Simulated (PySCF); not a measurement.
**C3H9N (SMILES CCCN): density, localisation and related maps**

```tsv
atom	x (Å)	y (Å)	z (Å)
C	-1.7061	-0.0637	-0.5507
C	-0.2528	0.3724	-0.6379
C	0.6745	-0.4134	0.2866
N	2.0749	-0.0466	0.2518
H	-1.8205	-1.1274	-0.8163
H	-2.3492	0.5180	-1.2282
H	-2.1004	0.0624	0.4709
H	0.1097	0.2675	-1.6770
H	-0.1674	1.4478	-0.3961
H	0.5911	-1.4898	0.0512
H	0.3150	-0.3147	1.3268
H	2.1854	0.9387	0.4864
H	2.4414	-0.1510	-0.6930
```

Geometry: PBE0-D3(BJ)/def2-SVP.

Theory: PySCF, PBE0/pcSseg-2, SCF density, gas phase, non-relativistic.

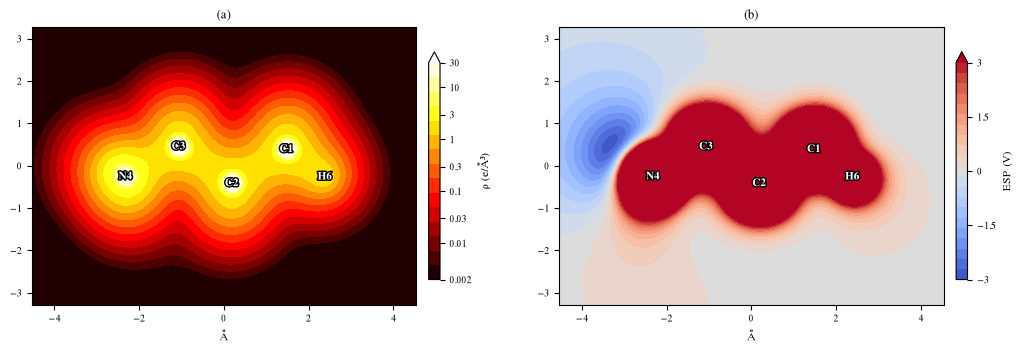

Figure 1. (a) electron density; (b) molecular electrostatic potential on the plane of atoms C2, C1 and H6.

### Interpret the plot.

Atoms in the plane: C, N and H.
C–N (1.45 Å): the density is about 2 e/Å³ at the midpoint.
C–C (1.52 Å): ρ is about 1.7 e/Å³ halfway.
C–H (1.10 Å): ρ is about 1.9 e/Å³ halfway.
In this plane, outside the dense part of the molecule, the potential is most negative (−2.9 V) near N4.

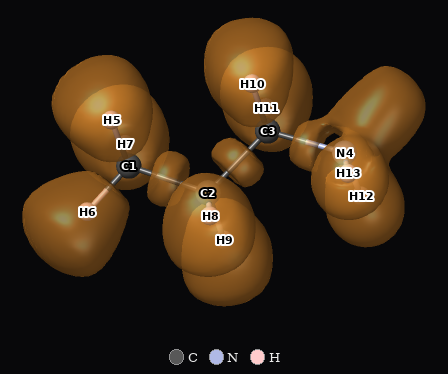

Figure 2. Isosurface of the electron localisation function at 0.75 (orange), seen at a tilt. Only the valence region is drawn (cores and ρ < 0.01 e/Å³ removed).

### What do the ELF domains correspond to?

The surface consists of two regions between bonded C–C atoms (shared pairs), seven regions around hydrogen nuclei and one joined region spread over several atoms (H, N), in which their bonds and any lone pairs are merged.


C–N (1.45 Å): the ELF peaks at about 0.95 between the atoms (a shared electron pair). C–C (1.52 Å): the ELF peaks at about 0.95 between the atoms; a shared electron pair.

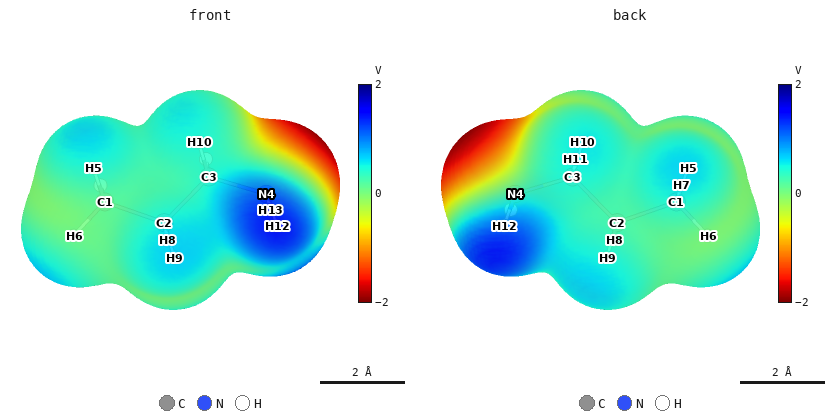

Figure 3. The molecular electrostatic potential painted on the density surface at 0.002 e/bohr³, seen from the front and from behind; the colour scale runs from red (negative) to blue (positive).

### Where is the surface potential most negative and most positive?

The most negative region (about −1.9 V) lies over N4, the most positive (about +1.4 V) over H12 and H13. N4 is a likely acceptor of a hydrogen bond.

### How polar is the molecule by this calculation?

Its dipole moment is 1.40 D.

Time and hardware: the PBE0/pcSseg-2 NMR shielding run behind this (13 atoms in its input) needed 36 s of wall time on one thread of Arm Neoverse V2, with a peak memory of 0.98 GiB. The host was shared, so the time is rough.
